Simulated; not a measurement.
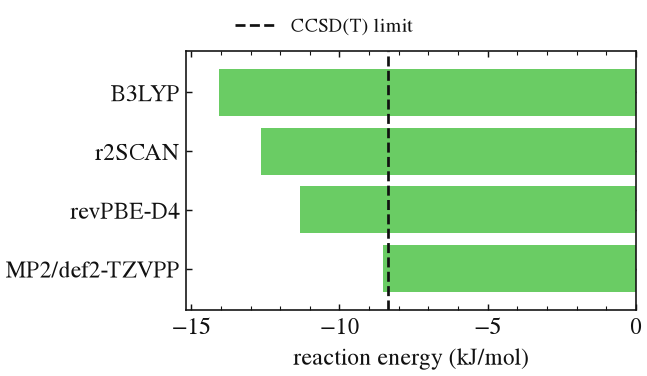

Electronic reaction energy of BBr₂F (FB(Br)Br) + HCl (Cl) → BBrClF (FB(Cl)Br) + HBr (Br) (SMILES in brackets) at several levels (functionals in def2-TZVPP unless a basis is named), isolated molecules at PBE0-D4 triple-zeta geometries, minima by their frequencies, no zero-point or thermal terms. The line is frozen-core CCSD(T) at the basis limit (MP2 extrapolated from triple and quadruple zeta, plus CCSD(T) less MP2 in a smaller set). No dispersion term is added to B3LYP and r2SCAN. The distance of MP2/def2-TZVPP to the limit includes basis error.

Question: What range do the values span, the line included?

Answer: From −14.1 kJ/mol (B3LYP) to −8.4 kJ/mol (CCSD(T) limit).

Question: Which level comes closest to the line (CCSD(T) limit), and which misses most?

Answer: Closest MP2/def2-TZVPP (−8.5 kJ/mol), against −8.4 kJ/mol; farthest B3LYP (−14.1 kJ/mol).

Known limits of this run: no scalar relativity up to krypton; outer-core shells are correlated without core-valence functions, which makes the correlated values less sure.
